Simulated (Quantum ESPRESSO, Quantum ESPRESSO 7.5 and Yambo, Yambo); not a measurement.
# Beyond one shot: MgF2 (1T monolayer)

Wanted: G0W0 and self-consistent gaps of MgF2 (1T monolayer).

Calculated with Quantum ESPRESSO 7.5 and Yambo 5.3.0; PBE and many-body steps on it, plane waves.

**1. Set-up**

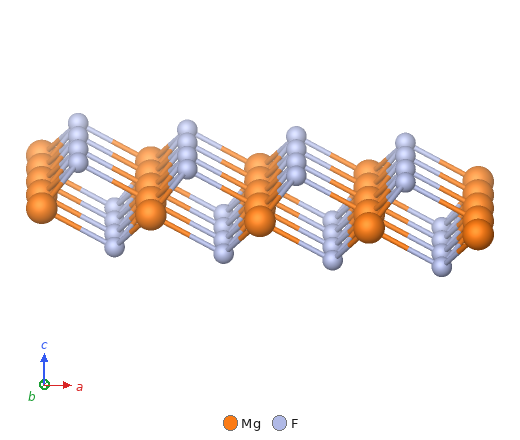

The starting structure, seen nearly edge on (magnesium orange, fluorine light blue). 4×4×1 cells are drawn. Some periodic images of atoms are drawn too.

The cell holds 3 atoms: 1 Mg and 2 F. Cell: a = 3.072 Å, b = 3.072 Å, c = 14.000 Å, α = 90.0°, β = 90.0°, γ = 120.0°. Vacuum lies along c.

The structure was relaxed with PBE. The runs that relaxed it are not among those shown.

**2. Empty states on the mesh, 9×9×1 mesh, 65 bands**

This step: Quantum ESPRESSO 7.5; DFT, PBE, plane waves, norm-conserving pseudopotentials.

The sums over transitions need many empty states on a uniform mesh; this step solves for them.

pw.in reads:

```
&control
  calculation = 'nscf'
  prefix = 'x'
  outdir = 'o'
  pseudo_dir = 'pseudo'
/
&system
  ibrav = 0
  nat = 3
  ntyp = 2
  ecutwfc = 76.0
  nbnd = 65
  force_symmorphic = .true.
/
&electrons
  conv_thr = 1e-9
  electron_maxstep = 80
  diago_full_acc = .true.
  diago_thr_init = 5e-6
/
ATOMIC_SPECIES
  Mg 24.305 Mg.upf
  F 18.998 F.upf
CELL_PARAMETERS angstrom
  3.0721990747 0.0000000003 0.0000000000
  -1.5360995376 2.6606024441 0.0000000000
  0.0000000000 0.0000000000 14.0000000000
ATOMIC_POSITIONS crystal
  Mg 0.0000000000 0.0000000000 0.5000000000
  F 0.3333333333 0.6666666667 0.5681603242
  F 0.6666666667 0.3333333333 0.4318396758
K_POINTS automatic
  9 9 1 0 0 0
```

The run is started by

```bash
$ OMP_NUM_THREADS=1 mpirun -n 4 pw.x -nk 4 -in pw.in > pw.out
```

Log:

```text
Program PWSCF v.7.5 starts

     This program is part of the open-source Quantum ESPRESSO suite
     for quantum simulation of materials; please cite
         "P. Giannozzi et al., J. Phys.:Condens. Matter 21 395502 (2009);
         "P. Giannozzi et al., J. Phys.:Condens. Matter 29 465901 (2017);
         "P. Giannozzi et al., J. Chem. Phys. 152 154105 (2020);
     in publications or presentations arising from this work. More details at

     Atomic positions and unit cell read from directory:
     o/x.save/

     Message from routine setup:
[...]
31.6405

          k =-0.0000 0.2566 0.0000 (  8606 PWs)   bands (ev):

[...]
27.4286  27.7749  28.3010  28.7058  29.1235  29.6175  29.9635  30.0052
    30.0549  30.7636  30.8235  30.9663  31.2814  31.6959  31.7716  32.7412
    33.3891

          k =-0.0000 0.3849 0.0000 (  8664 PWs)   bands (ev):

     [... further k-points ...]

     highest occupied, lowest unoccupied level (ev):    -6.4808    1.1433

     XML data file, pseudopotentials, collected wavefunctions

=------------------------------------------------------------------------------=
   JOB DONE.
=------------------------------------------------------------------------------=
```

Elapsed: 9.9 s, on 4 MPI ranks of Arm Neoverse V2, shared host; peak memory 0.46 GiB; 39 s of CPU time.

This step gave:

- gap: 7.624 eV
- k of the valence top: 0.1111, 0.2222, 0
- k of the conduction bottom: 0, 0, 0
- least direct gap: 7.849 eV
- k points computed: 12
- lowest point of the top converged band, above the valence top: 37.09 eV

On this mesh the gap is 7.624 eV.

The density comes from a self-consistent run that is not shown.

**3. Conversion and set-up**

This step: Yambo 5.3.0; conversion and set-up on PBE, plane waves, norm-conserving pseudopotentials.

The states are converted to the many-body program's format and the q mesh is built.

The run is started by

```bash
$ (cd o/x.save; p2y > p2y.log; mv SAVE ../..); yambo > setup.log
```

Log:

```text
 Yambo, version 5.3.0

 [02] CORE Variables Setup
 =========================

  [02.01] Unit cells
  ==================

  Cell kind             :  HCP
  Atoms in the cell     :  Mg  F
  number of Mg atoms    :  1
  number of F  atoms    :  2

  List of atomic masses
  Mass of Mg    :  24.30500
  Mass of F     :  18.99800

  List of atomic coordinates    : [cc]
  Mg1       :   0.00000   0.00000  13.22808  order 1
  F1       : -0.60524E-09   3.3519       15.031      order 2
  F2       :   2.90281   1.67594  11.42482  order 3

[...]
K/Q-points units:
 rlu = crystal or reduced units; cc = cartesian coordinates; iku = interal k-units

 Q [ 1]         [rlu]:  0.000000  0.000000  0.000000
 Q [ 2]         [rlu]:  0.21360E-16  0.11111       0.0000
 Q [ 3]         [rlu]:  0.42720E-16  0.22222       0.0000
[...]
Q [ 8]         [rlu]:  0.111111  0.333333  0.000000
 Q [ 9]         [rlu]:  0.111111  0.444444  0.000000
 Q [10]         [rlu]:  0.222222  0.222222  0.000000
 Q [11]         [rlu]:  0.222222  0.333333  0.000000
 Q [12]         [rlu]:  0.333333  0.333333  0.000000

  [03.01] X indexes
  =================

   [03.01.01] Sigma indexes
   ========================

 [06] Game Over & Game summary
```

**4. G0W0**

Now the one-shot GW correction: screening in the RPA, then the self-energy of the levels asked for.

This step: G0W0 on PBE, plane waves, norm-conserving pseudopotentials.

gw1.in reads:

```
HF_and_locXC
gw0
dyson
ppa
em1d
rim_cut
rim_w
RandQpts= 3000000
RandGvec= 100 RL
CUTGeo= "slab z"
RandGvecW= 9 RL
EXXRLvcs= 76 Ry
VXCRLvcs= 304 Ry
Chimod= "HARTREE"
% BndsRnXp
 1 | 65 |
%
NGsBlkXp= 8 Ry
% LongDrXp
 1 | 1 | 0 |
%
% GbndRnge
 1 | 65 |
%
DysSolver= "n"
ExtendOut
PPAPntXp= 27.21138 eV
% QPkrange
 1 | 12 | 7 | 17 |
%
```

The run is started by

```bash
$ OMP_NUM_THREADS=1 mpirun -n 4 yambo -F gw1.in -J gw1 -C gw1 > gw1.log
```

Log:

```text
 Yambo, version 5.3.0

 [02] CORE Variables Setup
 =========================

  [... cell, symmetries and grids as in the set-up ...]

  [02.05] Energies & Occupations
  ==============================

  [X] === General ===
  [X] Electronic Temperature                        :  0.000000  0.000000 [eV K]
  [X] Bosonic    Temperature                        :  0.000000  0.000000 [eV K]
  [X] Finite Temperature mode                       : no
  [X] El. density                                   :  0.20973E+24 [cm-3]
  [X] Fermi Level                                   : -6.480783 [eV]

  [X] === Gaps and Widths ===
  [X] Conduction Band Min                           :  7.624131 [eV]
  [X] Valence Band Max                              :  0.000000 [eV]
  [X] Filled Bands                                  :  12
  [X] Empty Bands                                   :   13   65
  [X] Direct Gap                                    :  7.849246 [eV]
  [X] Direct Gap localized at k                     :  1
  [X] Indirect Gap                                  :  7.624131 [eV]
  [X] Indirect Gap between kpts                     :   7   1
  [X] Last valence band width                       :  0.264435 [eV]
  [X] 1st conduction band width                     :  6.246490 [eV]

 [03] Transferred momenta grid and indexing
 ==========================================

 IBZ Q-points                                      :  12
 BZ  Q-points                                      :   81

 K/Q-points units:
 rlu = crystal or reduced units; cc = cartesian coordinates; iku = interal k-units

 Q [ 1]         [rlu]:  0.000000  0.000000  0.000000
 Q [ 2]         [rlu]:  0.21360E-16  0.11111       0.0000
 Q [ 3]         [rlu]:  0.42720E-16  0.22222       0.0000
 Q [ 4]         [rlu]:  0.64080E-16  0.33333       0.0000
 Q [ 5]         [rlu]:  0.85440E-16  0.44444       0.0000
 Q [ 6]         [rlu]:  0.111111  0.111111  0.000000
 Q [ 7]         [rlu]:  0.111111  0.222222  0.000000
 Q [ 8]         [rlu]:  0.111111  0.333333  0.000000
 Q [ 9]         [rlu]:  0.111111  0.444444  0.000000
 Q [10]         [rlu]:  0.222222  0.222222  0.000000
 Q [11]         [rlu]:  0.222222  0.333333  0.000000
 Q [12]         [rlu]:  0.333333  0.333333  0.000000

 [04] Coloumb potential Random Integration (RIM)
 ===============================================

 Performing RIM of v_slab

  [04.01] RIM initialization
  ==========================

  * Diagonal components only detected *

  8 x (sBL volume)        :  0.031724 [a.u.]
  sBZ random points       :  3000000
  Points outside the sBZ  :  24000829
  RL volume               :  0.321207 [a.u.]
  Integrated volume       :  0.321196 [a.u.]

  [04.02] RIM integrals
  =====================

  Gamma point sphere radius             :  0.032603 [a.u.]
  Points outside the sphere             :  2398884
  [Int_sBZ(q=0) 1/q^2]*(Vol_sBZ)^(-1/3) =:  7.285841
                                 should be <:  7.795600

  Summary of Coulomb integrals for non-metallic bands |Q|[au] RIM/Bare

  Q [1] 0.100000E-4 0.934609 * Q [2] 0.138854 0.915520
  Q [6] 0.240502 0.995048 * Q [3] 0.277708 1.004072
  Q [7] 0.367373 1.010918 * Q [4] 0.416562 1.010902
  Q [10] 0.481004 1.009718 * Q [8] 0.500645 1.009284
  Q [5] 0.555416 1.008050 * Q [11] 0.605251 1.007006
  Q [9] 0.636309 1.006433 * Q [12] 0.721507 1.005101
  Non-periodic chartesian directions : none
  Optical renormalization            :  26.45617 [au]
  Polarizability dimension           : length

 [05] Coloumb potential CutOffslab
 =================================

 Cut directionsZ
 Slab Cutoff:Z
 Symmetry test passed : yes

 [06] Dipoles
 ============

  [06.01] Setup: observables and procedures
  =========================================

 [07] Dynamic Dielectric Matrix (PPA)
 ====================================

 [WR./gw1//ndb.pp]---------------------------------------------------------------
  Brillouin Zone Q/K grids (IBZ/BZ)                :   12   81   12   81
  RL vectors                                       :  10741 [WF]
[...]
<11|nlXC|11> = -30.54677 -0.24202E-17 <11|lXC|11> = -22.86580 -0.37763E-15
 <12|nlXC|12> = -29.48267 -0.13983E-16 <12|lXC|12> = -21.69977  0.37763E-15
[...]
Corrections @ K [2] :  [eV]
[...]
Corrections @ K [3] :  [eV]
[...]
Corrections @ K [4] :  [eV]
[...]
Corrections @ K [5] :  [eV]
[...]
[... 6 further k-points ...]
  Corrections @ K [12] :  [eV]
[...]
<15|nlXC|15> = -5.830013 -0.41398E-18 <15|lXC|15> = -10.91034 -0.14161E-15
 <16|nlXC|16> = -3.318110 -0.10961E-18 <16|lXC|16> = -7.431930  0.23602E-16
 <17|nlXC|17> = -1.452271  0.77043E-19 <17|lXC|17> = -4.402244  0.70806E-16

  [08.01] Hartree-Fock occupations report
  =======================================

  [Hartree-Fock] === General ===
  [Hartree-Fock] Electronic Temperature             :  0.000000  0.000000 [eV K]
  [Hartree-Fock] Bosonic    Temperature             :  0.000000  0.000000 [eV K]
  [Hartree-Fock] Finite Temperature mode            : no
  [Hartree-Fock] El. density                        :  0.20973E+24 [cm-3]
  [Hartree-Fock] Fermi Level                        : -6.480783 [eV]

  [Hartree-Fock] === Gaps and Widths ===
  [Hartree-Fock] Conduction Band Min                :  11.50024 [eV]
  [Hartree-Fock] Valence Band Max                   : -7.810243 [eV]
  [Hartree-Fock] Filled Bands                       :  12
  [Hartree-Fock] Empty Bands                        :   13   65
  [Hartree-Fock] Direct Gap                         :  19.50825 [eV]
  [Hartree-Fock] Direct Gap localized at k          :  1
  [Hartree-Fock] Indirect Gap                       :  19.31048 [eV]
  [Hartree-Fock] Indirect Gap between kpts          :  3  1
  [Hartree-Fock] Last valence band width            :  0.365627 [eV]
  [Hartree-Fock] 1st conduction band width          :  7.535927 [eV]

 [09] Dyson equation: Newton solver
 ==================================

  [09.01] RIM-W interpolation
  ===========================

  [WARNING] RIM-W works only for 2D semiconductors with slab cutoff
  Found compatible q grid: 2D
  q_min[ 1 ]:  0.11111      0.39148E-11   0.0000     [rlu]
   0.111111  0.055556  0.000000 [iku]
  q_min[ 2 ]:  0.94594E-12  0.11111       0.0000     [rlu]
  -0.11583E-10  0.11111       0.0000     [iku]
  G-vectors :   9
  G-vectors loaded:   61
  Number of interpolated frequencies:  2

  Evaluating coefficients q = 0
  Evaluating coefficients q = 0

  [09.02] RIM-W integrals
  =======================

  8 x (sBL volume)        :  0.031724 [a.u.]
  sBZ random points       :  3000000
  Points outside the sBZ  :  24000829
  RL volume               :  0.321207 [a.u.]
  Integrated volume       :  0.321196 [a.u.]

  [09.03] RIM integrals
  =====================

  Comparison between head Wc = W - v averages: < Wc > [au] RIM-W/RIM

   < -Wc [Q = 1] > 0.459880E-2 0.211884E-5 * < -Wc [Q = 2] > 0.001616 0.001589
   < -Wc [Q = 3] > 0.424597E-3 0.420574E-3 * < -Wc [Q = 4] > 0.167104E-3 0.166002E-3
   < -Wc [Q = 5] > 0.815216E-4 0.811583E-4 * < -Wc [Q = 6] > 0.576295E-3 0.571249E-3
   < -Wc [Q = 7] > 0.225668E-3 0.224200E-3 * < -Wc [Q = 8] > 0.106576E-3 0.106109E-3
   < -Wc [Q = 9] > 0.572566E-4 0.570984E-4 * < -Wc [Q = 10] > 0.118220E-3 0.117741E-3
   < -Wc [Q = 11] > 0.659454E-4 0.657870E-4 * < -Wc [Q = 12] > 0.412406E-4 0.411975E-4

  Comparison between head Wc = W - v averages: < Wc > [au] RIM-W/RIM

   < -Wc [G = 1,G`=0] > 0.459880E-2 0.211884E-5 * < -Wc [G = 2,G`=0] >-0.490276E-3  0.00000
   < -Wc [G = 3,G`=0] >-0.490264E-3  0.00000 * < -Wc [G = 4,G`=0] > 0.216492E-4  0.00000
   < -Wc [G = 5,G`=0] > 0.216480E-4  0.00000 * < -Wc [G = 6,G`=0] > 0.897500E-6  0.00000
   < -Wc [G = 7,G`=0] > 0.899597E-6  0.00000 * < -Wc [G = 8,G`=0] >-0.343275E-5  0.00000
   < -Wc [G = 9,G`=0] >-0.343291E-5  0.00000

 [10] G0W0 (W PPA)
 =================

 [  GW  ] Bands range     :    1   65
 [GW/PPA] G damping       :  0.100000 [eV]

 QP @ state[ 1 ] K range:   1  12
 QP @ state[ 1 ] b range:   7  17

  Sc/G bands                                       :    1   65
  Sc/G damping                                     :  0.100000 ev
  Sc bands terminator                              : no
  Sx RL components                                 :   8533

  QP @ state[ 1 ] K range                          :   1  12
  QP @ state[ 1 ] b range                          :   7  17
  GF energies kind                                 : Perdew, Burke & Ernzerhof(X)+Perdew, Burke & Ernzerhof(C)
  GF WF`s kind                                     : Perdew, Burke & Ernzerhof(X)+Perdew, Burke & Ernzerhof(C)
  Xs energies kind                                 : Perdew, Burke & Ernzerhof(X)+Perdew, Burke & Ernzerhof(C)
  Xs WF`s kind                                     : Perdew, Burke & Ernzerhof(X)+Perdew, Burke & Ernzerhof(C)

 [14] Game Over & Game summary
```

Numbers from this step:

| Item | Value |
| --- | --- |
| G0W0 gap on the mesh | 12.81 eV |
| starting gap on the mesh | 7.624 eV |
| k of the valence top | 0, 0.2222, 0 |
| k of the conduction bottom | 0, 0, 0 |
| least direct G0W0 gap on the computed points | 13.11 eV |
| Z at the valence top | 0.8444 |
| Z at the conduction bottom | 0.9289 |

The gap on the mesh goes from 7.62 eV to 12.81 eV, a correction of +5.18 eV.

[end of part 1 of 2]

[Paths, hosts, dates, memory and timing lines, banners, echoed tables and standing remarks are left out of the program output.]

[Logs are printed without paths, hosts, clocks, repeated set-up lines and the standing remarks that a program may print on its own settings, such as how far it seeks lower states.]

[Runs of the session that timed out or met a known fault of the program may be left out.]

[Hosts, paths, dates, database ids (printed as entryN), source tags and the programs' standing remarks are cut or masked in the printed files.]
